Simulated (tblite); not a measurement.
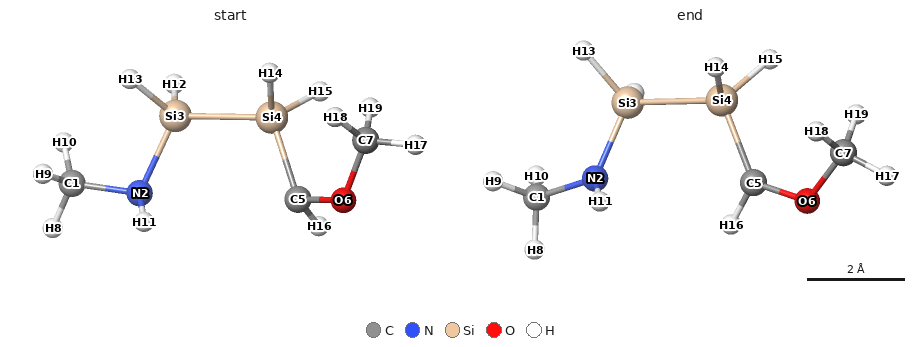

The structure of C3H12NOSi2 (multiplicity 2) before (left) and after (right) a relaxation, at one scale.

A ball-and-stick model, seen at a tilt.

The calculation used GFN2-xTB geometry optimisation, gas phase in tblite 0.8.0. 

**Describe what moved and what it gained.**

Over 160 geometry steps the energy falls by 117.0 kJ/mol. The atom that moves furthest after the best rigid fit is H16 (1.06 Å). Largest moves by element: H 1.06 Å, Si 0.47 Å, C 0.47 Å, N 0.45 Å, O 0.38 Å. Among the contacts that change: Si4–C7 2.786 → 3.160 Å, Si3–Si4 2.208 → 2.287 Å, N2–Si3 1.779 → 1.721 Å, N2–H11 1.057 → 1.009 Å. Among the angles between lasting bonds that change: C1–N2–Si3 107.6° → 122.7°, Si4–C5–O6 115.1° → 128.6°, Si4–C5–H16 110.2° → 122.1°. Among other motions, groups turn about Si3–Si4 by about 30°.

Timing: the GFN2-xTB geometry optimisation behind this (19 atoms in its input) took 1.1 s of wall time on one thread of Arm Neoverse V2, with a peak memory of 0.18 GiB. The host was shared with other jobs, which can slow a run.
